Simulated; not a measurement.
**Simulated STM of Ag(110)-(1x3)-Tl surface alloy**

Aim: Tersoff-Hamann images and vacuum spectra of Ag(110)-(1x3)-Tl surface alloy.

Program: an electronic-structure code. Level of theory: plane-wave DFT, PBE, built-in PAW, in the first sound run; inputs show where later runs differ. Results are calculated unless marked as measured.

## 1. The starting structure

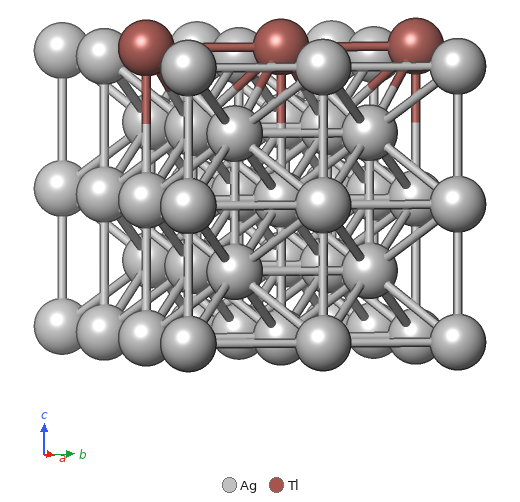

Start, viewed from the side, with the c axis up; silver light grey, thallium brown. 1×2×1 cells are drawn. Some periodic images of atoms are drawn too.

The cell holds 15 atoms: 14 Ag and 1 Tl. Cell: a = 12.270 Å, b = 2.892 Å, c = 23.084 Å, α = 90.0°, β = 90.0°, γ = 90.0°. Vacuum lies along c.

## 2. Relaxation

The structure is relaxed first, because levels and dipoles at a surface follow the positions of the outer atoms.

input.yaml

```yaml
crystal:
  lattice:
    - [12.27, 0.0, 0.0]
    - [0.0, 2.8920667351, 0.0]
    - [0.0, 0.0, 23.0841334701]
  atoms:
    - { symbol: Ag, position: [0.0, 0.0, 0.3682182834] }
    - { symbol: Ag, position: [0.33333333, 0.0, 0.3682182834] }
    - { symbol: Ag, position: [0.66666667, 0.0, 0.3682182834] }
    - { symbol: Ag, position: [0.16666667, 0.5, 0.4308601568] }
    - { symbol: Ag, position: [0.5, 0.5, 0.4308601568] }
    - { symbol: Ag, position: [0.83333333, 0.5, 0.4308601568] }
    - { symbol: Ag, position: [0.0, 0.0, 0.4935020303] }
    - { symbol: Ag, position: [0.33333333, 0.0, 0.4935020303] }
    - { symbol: Ag, position: [0.66666667, 0.0, 0.4935020303] }
    - { symbol: Ag, position: [0.16666667, 0.5, 0.5561439037] }
    - { symbol: Ag, position: [0.5, 0.5, 0.5561439037] }
    - { symbol: Ag, position: [0.83333333, 0.5, 0.5561439037] }
    - { symbol: Ag, position: [0.0, 0.0, 0.6187857772] }
    - { symbol: Ag, position: [0.33333333, 0.0, 0.6187857772] }
    - { symbol: Tl, position: [0.66666667, 0.0, 0.6317817166] }
kpoints:
  mp_grid: { grid: [3, 10, 1] }
hamiltonian:
  xc: pbe
scf:
  occupations: { method: fermi_dirac, width: 0.1 }
  convergence: { dr2_threshold: 1.0e-08 }
efield:
  axis: 3
  dipole_correction: true
  ramp_position: 0.97
  ramp_width: 0.06
relax:
  f_tol: 0.015
  max_steps: 90
  constraints: [{ sites: [0, 1, 2, 3, 4, 5] }]
output:
  write_potential: true
  write_density: true
  volumetric_format: npy
```

On the command line:

```console
$ dft run input.yaml --threads 4 --pin off --max-ram 12288MiB --backend cpu --events-out ev --progress --plain --runs-dir out
```

Numbers of over 12 decimals in the logs are rounded to 6 here.

What it wrote:

```text
Engine: dft, aarch64-unknown-linux-gnu
Pseudopotentials: kind: paw
Pseudopotential: Ag, paw, valence charge 19, recommended cutoff 420 eV (normal), Ag.paw
Pseudopotential: Tl, paw, valence charge 13, recommended cutoff 420 eV (normal), Tl.paw
Functional definition: PBE
  parameter kappa = 0.804
  parameter beta = 0.066725
  exchange = pbe_x(kappa = kappa, mu = beta*pi^2/3)
  correlation = pbe_c(beta = beta)
Crystal: 15 atoms, lattice volume = 819.156 Å³
Basis set: ecut = 420 eV, 16001 PW (Γ), exchange–correlation on 180×40×320 points (8 copies of the dense FFT grid, shifted against one another)
Bands: 168, of which v1, the nominal top of the filled ones, is band 140 counted from 1 (139 counted from 0)
Symmetry: 4 space group operations
Space group: Pmm2 (ITA 25), of the structure as read, at distance tolerance 9.4e-5 Å
k-points: 12 of 30
Non-local potential: Ag, projectors of the file, l = 0: 3, l = 1: 2, l = 2: 2, l = 3: 1
Non-local potential: Tl, projectors of the file, l = 0: 2, l = 1: 2, l = 2: 2, l = 3: 1
PAW form: soft (Blöchl's): semilocal exchange-correlation on the pseudo side does not see the compensation charge
PAW one-centre angular grid: Ag, 590 points (default); XC on 64 Gauss nodes
PAW one-centre angular grid: Tl, 590 points (default); XC on 64 Gauss nodes
Initial density: superposition of atomic densities (neutral atoms: chi_scale 0, normalization atom), corrected by the library's trained network
Initial wavefunctions: pseudopotential atomic-orbital guess
Functional: x = pbe(κ = 0.804, μ = 0.219515), c = pbe(β = 0.066725)
SCF iter   1: F=—  HF=-117708.058541 eV  |F-HF|=—  |Δ(HF+E_count)|=         —  Δρ=1.13e-3  dr2=7.05e-2  ethr=1.77e-3  p=0.013 e·Å  D=2.76e-3 V/Å  ΔV_dip=-0.06 eV  dr2_dipole=1.58e-2  V_vac-E_F(+/−)=3.96/4.02 eV  ⟨swp⟩=7.1  Hψ=8196  notcnv=0  defer=108
efield: sawtooth ramp at fractional position 0.9700 (set: `efield.ramp_position`, or a place that a band, a saddle search or an elastic batch's reference lends), width 0.0600; the density the first Hamiltonian is built on has a dipole p = 0.013 e·Å; the dipole correction subtracts the counter field D = 2.76e-3 V/Å, which shifts the + side's vacuum level by -0.06 eV against the − side's; the planar-averaged density in the ramp window peaks in size at 6.2e-6 e/Å³
preconditioner: auto → LDOS  [metal: Δε(μ)=0.104 eV  Ē_g=9.001 eV  σ=0.100 eV  W_gap=0.24  n_scr=142 (ndim 8)  ℏωp=16.8 eV  f_vac=0.619  D(μ)=5.92/eV (n_scr^D=28)  β→1.0]
SCF iter   2: F=—  HF=-117708.076989 eV  |F-HF|=—  |Δ(HF+E_count)|=   1.84e-2  Δρ=1.09e-3  dr2=1.10e-2  ethr=2.53e-5  p=0.030 e·Å  D=6.58e-3 V/Å  ΔV_dip=-0.15 eV  dr2_dipole=4.94e-5  V_vac-E_F(+/−)=3.98/4.13 eV  ⟨swp⟩=2.2  Hψ=4089  notcnv=0  defer=150
SCF iter   3: F=—  HF=-117708.074968 eV  |F-HF|=—  |Δ(HF+E_count)|=   2.02e-3  Δρ=5.45e-4  dr2=2.89e-3  ethr=3.95e-6  p=0.029 e·Å  D=6.46e-3 V/Å  ΔV_dip=-0.15 eV  dr2_dipole=2.87e-4  V_vac-E_F(+/−)=3.98/4.13 eV  ⟨swp⟩=2.0  Hψ=3568  notcnv=0  defer=150
SCF iter   4: F=—  HF=-117708.074441 eV  |F-HF|=—  |Δ(HF+E_count)|=   5.26e-4  Δρ=1.21e-4  dr2=3.67e-4  ethr=1.04e-6  p=0.031 e·Å  D=6.76e-3 V/Å  ΔV_dip=-0.16 eV  dr2_dipole=6.51e-5  V_vac-E_F(+/−)=3.98/4.13 eV  ⟨swp⟩=2.0  Hψ=2837  notcnv=0  defer=150
SCF iter   5: F=—  HF=-117708.074385 eV  |F-HF|=—  |Δ(HF+E_count)|=   5.65e-5  Δρ=5.77e-5  dr2=3.10e-5  ethr=1.32e-7  p=0.031 e·Å  D=6.95e-3 V/Å  ΔV_dip=-0.16 eV  dr2_dipole=2.30e-6  V_vac-E_F(+/−)=3.98/4.14 eV  ⟨swp⟩=2.0  Hψ=2857  notcnv=0  defer=150
SCF iter   6: F=—  HF=-117708.074473 eV  |F-HF|=—  |Δ(HF+E_count)|=   8.82e-5  Δρ=1.17e-5  dr2=1.83e-6  ethr=1.11e-8  p=0.032 e·Å  D=6.98e-3 V/Å  ΔV_dip=-0.16 eV  dr2_dipole=2.81e-8  V_vac-E_F(+/−)=3.98/4.14 eV  ⟨swp⟩=2.0  Hψ=3320  notcnv=0  defer=150
SCF iter   7: F=—  HF=-117708.074627 eV  |F-HF|=—  |Δ(HF+E_count)|=   1.54e-4  Δρ=4.26e-6  dr2=2.18e-7  ethr=6.56e-10  p=0.032 e·Å  D=6.98e-3 V/Å  ΔV_dip=-0.16 eV  dr2_dipole=1.05e-11  V_vac-E_F(+/−)=3.98/4.14 eV  ⟨swp⟩=2.0  Hψ=3371  notcnv=0  defer=150
SCF iter   8: F=—  HF=-117708.074627 eV  |F-HF|=—  |Δ(HF+E_count)|=   3.80e-8  Δρ=1.65e-6  dr2=2.49e-8  ethr=7.82e-11  p=0.032 e·Å  D=6.97e-3 V/Å  ΔV_dip=-0.16 eV  dr2_dipole=1.25e-10  V_vac-E_F(+/−)=3.98/4.14 eV  ⟨swp⟩=2.2  Hψ=3005  notcnv=0  defer=150
SCF iter   9: F=-117708.074627 eV  HF=-117708.074627 eV  |F-HF|=7.92e-9  |Δ(HF+E_count)|=   1.97e-8  Δρ=5.15e-7  dr2=2.92e-9  ethr=3.58e-12  p=0.032 e·Å  D=6.97e-3 V/Å  ΔV_dip=-0.16 eV  dr2_dipole=1.88e-10  V_vac-E_F(+/−)=3.98/4.14 eV  ⟨swp⟩=8.8  Hψ=11843  notcnv=0
SCF 1 converged in 9 iterations: F = -117708.074627 eV  dr2 = 2.92e-9
  greatest PAW one-centre occupation: 1.000 electrons in one spin orbital (limit 2), on the Ag atom at site 11 (counted from 0), in its partial waves of l = 0
relax step   1: F+E_penalty+E_count = -117708.07462715 eV  Δ(F+E_penalty+E_count) = +0.000e0 eV  max|allowed force component| = 4.486e-1 eV/Å  Δτ_max = 0.0000 Å  (9 SCF iters, accepted)
Initial density: handed on by an earlier stage of this run
Initial wavefunctions: those handed on with the density
iter 1 solved again at ethr=1.51e-5 eV; its pass at ethr=3.10e-3 eV (dr2=4.22e-2 eV) is discarded
SCF iter   1: F=—  HF=-117708.183379 eV  |F-HF|=—  |Δ(HF+E_count)|=         —  Δρ=2.28e-3  dr2=3.81e-2  ethr=1.51e-5  p=0.032 e·Å  D=6.97e-3 V/Å  ΔV_dip=-0.16 eV  dr2_dipole=5.80e-4  V_vac-E_F(+/−)=3.99/4.15 eV  ⟨swp⟩=2.0  Hψ=7978  notcnv=0  defer=158
efield: sawtooth ramp at fractional position 0.9700 (set: `efield.ramp_position`, or a place that a band, a saddle search or an elastic batch's reference lends), width 0.0600; the density the first Hamiltonian is built on has a dipole p = 0.032 e·Å; the dipole correction subtracts the counter field D = 6.97e-3 V/Å, which shifts the + side's vacuum level by -0.16 eV against the − side's; the planar-averaged density in the ramp window peaks in size at 1.2e-6 e/Å³
preconditioner: auto → LDOS  [metal: Δε(μ)=0.131 eV  Ē_g=8.958 eV  σ=0.100 eV  W_gap=0.29  n_scr=142 (ndim 8)  ℏωp=16.8 eV  f_vac=0.615  D(μ)=5.86/eV (n_scr^D=28)  β→1.0]
SCF iter   2: F=—  HF=-117708.181342 eV  |F-HF|=—  |Δ(HF+E_count)|=   2.04e-3  Δρ=1.59e-3  dr2=3.71e-2  ethr=1.37e-5  p=0.039 e·Å  D=8.72e-3 V/Å  ΔV_dip=-0.20 eV  dr2_dipole=4.33e-3  V_vac-E_F(+/−)=3.95/4.15 eV  ⟨swp⟩=2.0  Hψ=3447  notcnv=0  defer=158
SCF iter   3: F=—  HF=-117708.173482 eV  |F-HF|=—  |Δ(HF+E_count)|=   7.86e-3  Δρ=2.69e-4  dr2=1.06e-3  ethr=1.33e-5  p=0.037 e·Å  D=8.26e-3 V/Å  ΔV_dip=-0.19 eV  dr2_dipole=1.52e-4  V_vac-E_F(+/−)=3.96/4.15 eV  ⟨swp⟩=2.0  Hψ=3399  notcnv=0  defer=158
[...]
SCF 3 converged in 8 iterations: F = -117708.191973 eV  dr2 = 9.23e-9
relax step   3: F+E_penalty+E_count = -117708.19197319 eV  Δ(F+E_penalty+E_count) = -1.831e-2 eV  max|allowed force component| = 5.551e-2 eV/Å  Δτ_max = 0.1346 Å  (8 SCF iters, accepted)
SCF iter   1: F=—  HF=-117708.194743 eV  |F-HF|=—  |Δ(HF+E_count)|=         —  Δρ=5.52e-4  dr2=2.71e-3  ethr=8.61e-6  p=0.044 e·Å  D=9.66e-3 V/Å  ΔV_dip=-0.22 eV  dr2_dipole=2.47e-4  V_vac-E_F(+/−)=3.94/4.16 eV  ⟨swp⟩=4.7  Hψ=4918  notcnv=0  defer=166
efield: sawtooth ramp at fractional position 0.9700 (set: `efield.ramp_position`, or a place that a band, a saddle search or an elastic batch's reference lends), width 0.0600; the density the first Hamiltonian is built on has a dipole p = 0.044 e·Å; the dipole correction subtracts the counter field D = 9.66e-3 V/Å, which shifts the + side's vacuum level by -0.22 eV against the − side's; the planar-averaged density in the ramp window peaks in size at 1.3e-6 e/Å³
preconditioner: auto → LDOS  [metal: Δε(μ)=0.143 eV  Ē_g=8.911 eV  σ=0.100 eV  W_gap=0.31  n_scr=142 (ndim 8)  ℏωp=16.8 eV  f_vac=0.611  D(μ)=5.93/eV (n_scr^D=28)  β→1.0]
SCF iter   2: F=—  HF=-117708.194636 eV  |F-HF|=—  |Δ(HF+E_count)|=   1.07e-4  Δρ=3.82e-4  dr2=1.90e-3  ethr=9.71e-7  p=0.047 e·Å  D=1.03e-2 V/Å  ΔV_dip=-0.24 eV  dr2_dipole=1.53e-5  V_vac-E_F(+/−)=3.93/4.17 eV  ⟨swp⟩=2.1  Hψ=3840  notcnv=0  defer=166
SCF iter   3: F=—  HF=-117708.194182 eV  |F-HF|=—  |Δ(HF+E_count)|=   4.55e-4  Δρ=8.80e-5  dr2=7.02e-5  ethr=6.81e-7  p=0.047 e·Å  D=1.03e-2 V/Å  ΔV_dip=-0.24 eV  dr2_dipole=3.05e-7  V_vac-E_F(+/−)=3.93/4.17 eV  ⟨swp⟩=2.0  Hψ=3359  notcnv=0  defer=166
SCF iter   4: F=—  HF=-117708.194261 eV  |F-HF|=—  |Δ(HF+E_count)|=   7.90e-5  Δρ=5.00e-5  dr2=2.34e-5  ethr=2.51e-8  p=0.047 e·Å  D=1.04e-2 V/Å  ΔV_dip=-0.24 eV  dr2_dipole=4.57e-7  V_vac-E_F(+/−)=3.93/4.17 eV  ⟨swp⟩=3.0  Hψ=3845  notcnv=0  defer=166
SCF iter   5: F=—  HF=-117708.194405 eV  |F-HF|=—  |Δ(HF+E_count)|=   1.44e-4  Δρ=1.22e-5  dr2=2.88e-6  ethr=8.39e-9  p=0.047 e·Å  D=1.04e-2 V/Å  ΔV_dip=-0.24 eV  dr2_dipole=1.67e-7  V_vac-E_F(+/−)=3.93/4.17 eV  ⟨swp⟩=2.0  Hψ=2943  notcnv=0  defer=166
SCF iter   6: F=—  HF=-117708.194405 eV  |F-HF|=—  |Δ(HF+E_count)|=   4.19e-7  Δρ=5.91e-6  dr2=4.20e-7  ethr=1.03e-9  p=0.047 e·Å  D=1.04e-2 V/Å  ΔV_dip=-0.24 eV  dr2_dipole=2.90e-8  V_vac-E_F(+/−)=3.93/4.17 eV  ⟨swp⟩=2.0  Hψ=2882  notcnv=0  defer=166
SCF iter   7: F=—  HF=-117708.194405 eV  |F-HF|=—  |Δ(HF+E_count)|=   5.51e-8  Δρ=1.15e-6  dr2=2.66e-8  ethr=1.50e-10  p=0.047 e·Å  D=1.04e-2 V/Å  ΔV_dip=-0.24 eV  dr2_dipole=4.94e-9  V_vac-E_F(+/−)=3.93/4.17 eV  ⟨swp⟩=2.0  Hψ=2897  notcnv=0  defer=166
SCF iter   8: F=-117708.194405 eV  HF=-117708.194405 eV  |F-HF|=2.85e-9  |Δ(HF+E_count)|=   1.73e-8  Δρ=3.41e-7  dr2=1.30e-9  ethr=3.58e-12  p=0.047 e·Å  D=1.04e-2 V/Å  ΔV_dip=-0.24 eV  dr2_dipole=6.07e-11  V_vac-E_F(+/−)=3.93/4.17 eV  ⟨swp⟩=8.6  Hψ=11885  notcnv=0
SCF 4 converged in 8 iterations: F = -117708.194405 eV  dr2 = 1.30e-9
  greatest PAW one-centre occupation: 1.000 electrons in one spin orbital (limit 2), on the Ag atom at site 9 (counted from 0), in its partial waves of l = 0
relax step   4: F+E_penalty+E_count = -117708.19440518 eV  Δ(F+E_penalty+E_count) = -2.432e-3 eV  max|allowed force component| = 7.248e-3 eV/Å  Δτ_max = 0.0646 Å  (8 SCF iters, accepted)
NSCF: frozen V_eff on 12 k-points
the band table was solved once a step of the walk had ended and its energy, with any forces and stress, was formed, with the checks that follow a solve (9648 applications of the Hamiltonian). They found nothing against the state; the energy, forces and stress were not computed again (output.eigenvalues in the input reference)
WARN: The output density's exchange-correlation potential varies sharply where the density is thin. Do not read a vacuum level from v_tot or v_xc, or from such a field of the output density. On a cell that repeats whose density bears no net charge and no dipole along the vacuum's axis use v_es (v_loc + v_h of the components); under efield.dipole_correction with no amplitude use v_es + v_field, which holds any externa [...]
SCF converged after 8 iterations
Free energy (F): -117708.194405 eV
Harris-Foulkes:  -117708.194405 eV  (|F-HF|=2.85e-9)
Internal energy: -117708.006369 eV  (E = F + TS)
E sigma→0 (E₀):  -117708.100387 eV
Entropy (-TS):   -0.188036 eV (-12.536 meV/atom)
Fermi energy:    2.721691 eV
Dipole field:    D = 0.010375 V/Å  (p = 0.046968 e·Å, saw-weighted, corrected)
Work function:   Φ+ = 3.9277 eV   Φ− = 4.1672 eV
Levels:          The Fermi level and band energies are counted from a zero that moves with the ramp; work functions are not
--- Per-component energies (eV) ---
  E_band       = -7221.872294
  E_kinetic    = 7713.207618
  E_local      = -388198.623859  (includes V_loc(G=0)·N_el)
  E_nonlocal   = 1442.038637
  E_hartree    = 190642.716902
  E_xc         = -2810.690647
  E_vxc        = -3418.951124  (∫ρ·V_xc dr)
  E_paw        = -64798.702934  (= ΣΔE_a)
  E_vpaw       = -6045.373568  (= ΣTr[D̂ρ^β])
  E_aug_tail   = 0.004554  (compensation charges beyond the density's cutoff)
  E_efield     = 0.000244  (sawtooth field / dipole correction)
  E_vefield    = 0.386889  (∫n·V_field dr)
  E_ewald      = 138302.043116
  E_smearing   = -0.188036  (= −TS)
  E_closure    = -0.000000  (closes the sum)
  Σ components = -117708.194405   (vs F -117708.194405, Δ=0.00e0)
--- Forces (eV/Å), atoms counted from 1 ---
  atom   1  Ag    -0.01587730     0.00000000     0.12844241
  atom   2  Ag     0.01587730     0.00000000     0.12844241
  atom   3  Ag     0.00000000     0.00000000     0.14216326
  atom   4  Ag     0.00000000     0.00000000    -0.14230361
  atom   5  Ag     0.04896011     0.00000000    -0.13568984
  atom   6  Ag    -0.04896011     0.00000000    -0.13568984
  atom   7  Ag    -0.00097176     0.00000000     0.00266097
  atom   8  Ag     0.00097176     0.00000000     0.00266097
  atom   9  Ag     0.00000000     0.00000000     0.00210988
  atom  10  Ag     0.00000000     0.00000000     0.00200017
  atom  11  Ag     0.00724831     0.00000000     0.00415600
  atom  12  Ag    -0.00724831     0.00000000     0.00415600
  atom  13  Ag    -0.00409268     0.00000000     0.00046591
  atom  14  Ag     0.00409268     0.00000000     0.00046591
  atom  15  Tl     0.00000000     0.00000000    -0.00403366
  max |Σ_I F_I| component: 6.94e-6 eV/Å
--- Band table (eV; the first three rows and the last of 12) ---
  k-point 0: bands = [... 136 lower, -0.1049, 0.1312, 1.1952, 1.2915, 1.5748, 1.6398, 2.3488, 2.8888, ... 24 higher]
  k-point 1: bands = [... 136 lower, 0.0132, 0.4639, 1.4389, 1.6576, 1.8983, 1.9529, 2.6549, 3.1811, ... 24 higher]
  k-point 2: bands = [... 136 lower, 0.6676, 1.1162, 2.0263, 2.4467, 2.6611, 2.7145, 3.3916, 3.8742, ... 24 higher]
  k-point 11: bands = [... 136 lower, 2.8919, 3.3226, 3.3674, 3.6811, 3.9756, 4.2405, 4.4716, 5.0304, ... 24 higher]
--- Relaxed structure (4 steps of the walk, 4 accepted, 0 SCFs on fresh bases) ---
  F+E_penalty+E_count = -117708.19440518 eV   max|allowed force component| = 7.248e-3 eV/Å
  atoms:
    - { symbol: Ag, position: [1.666666671340522e-9, 0.0, 0.368218] }
    - { symbol: Ag, position: [0.333333, 0.0, 0.368218] }
    - { symbol: Ag, position: [0.666667, 0.0, 0.368218] }
    - { symbol: Ag, position: [0.166667, 0.5, 0.430860] }
    - { symbol: Ag, position: [0.500000, 0.5, 0.430860] }
    - { symbol: Ag, position: [0.833333, 0.5, 0.430860] }
    - { symbol: Ag, position: [0.000697797, 0.0, 0.495230] }
    - { symbol: Ag, position: [0.332636, 0.0, 0.495230] }
    - { symbol: Ag, position: [0.666667, 0.0, 0.498137] }
    - { symbol: Ag, position: [0.166667, 0.5, 0.562134] }
    - { symbol: Ag, position: [0.500832, 0.5, 0.561292] }
    - { symbol: Ag, position: [0.832501, 0.5, 0.561292] }
    - { symbol: Ag, position: [-0.000975879, 0.0, 0.621321] }
    - { symbol: Ag, position: [0.334309, 0.0, 0.621321] }
    - { symbol: Tl, position: [0.666667, 0.0, 0.648922] }
```

Run time: 3.3 min. Hardware: 4 threads of Arm Neoverse V2, shared host; peak memory 3.1 GiB; 12 min of CPU time.

Step by step:

```csv
step,energy less that of the first step (eV),largest force component (eV/Å)
1,0.0000,0.4486
2,-0.0990,0.1711
3,-0.1173,0.0555
4,-0.1198,0.0072
```

Forces are held to the 4 operations that the run works with; a distortion that breaks them can't arise in this run.

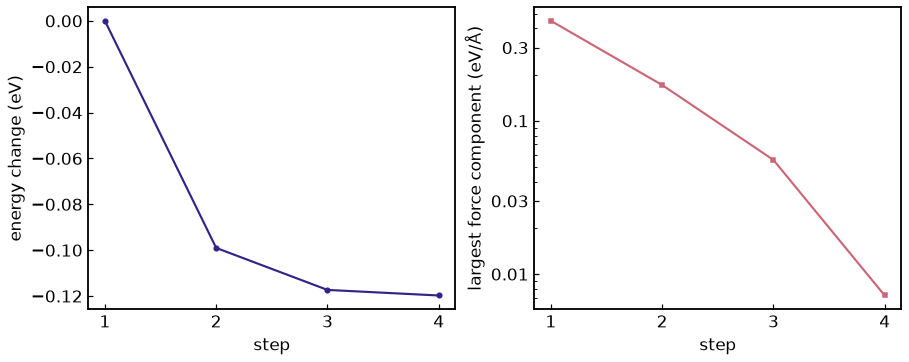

Energy and largest force along the relaxation.

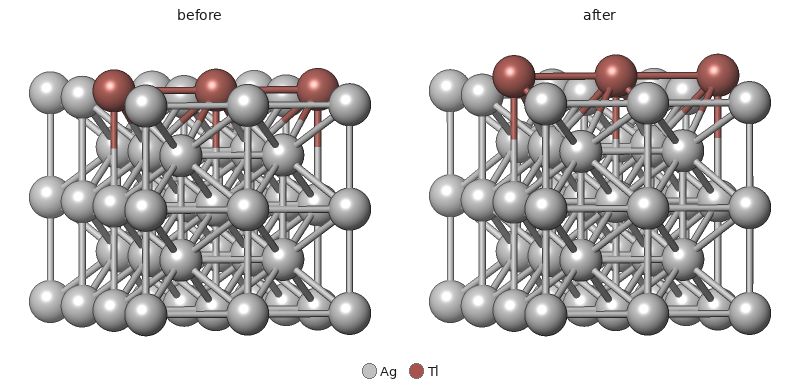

The structure before and after the relaxation, drawn at the same scale.

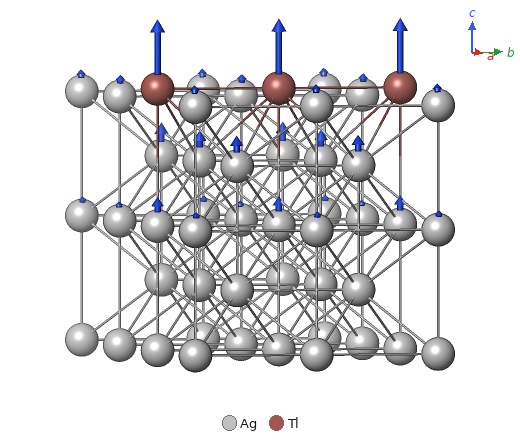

Displacements in the relaxation, exaggerated; the longest in the cell stands for 0.40 Å. 1×2×1 cells are drawn. Some periodic images of atoms are drawn too.

The atoms that moved most (Å):

```csv
atom,dx,dy,dz,length
Tl15,0.000,0.000,0.396,0.396
Ag10,0.000,0.000,0.138,0.138
Ag11,0.010,0.000,0.119,0.119
Ag12,-0.010,0.000,0.119,0.119
Ag9,0.000,0.000,0.107,0.107
Ag14,0.012,0.000,0.059,0.060
Ag13,-0.012,0.000,0.059,0.060
Ag7,0.009,0.000,0.040,0.041
```

This step gave:

- energy at zero smearing: -117708.1004 eV
- work function, upper face: 3.928 eV
- work function, lower face: 4.167 eV
- dipole along the normal: 0.04697 e·Å
- step between the vacuum levels: -0.2395 eV

The relaxation took 4 steps and lowered the energy by 0.12 eV; the largest force on the free atoms ends at 0.0072 eV/Å.

The work function of the upper face is 3.93 eV.

[end of part 1 of 3]

[Logs are printed without paths, hosts, clocks, repeated set-up lines and the standing remarks that a program may print on its own settings, such as how far it seeks lower states.]

[Hosts, paths, dates, database ids (printed as entryN), source tags and the programs' standing remarks are cut or masked in the printed files.]
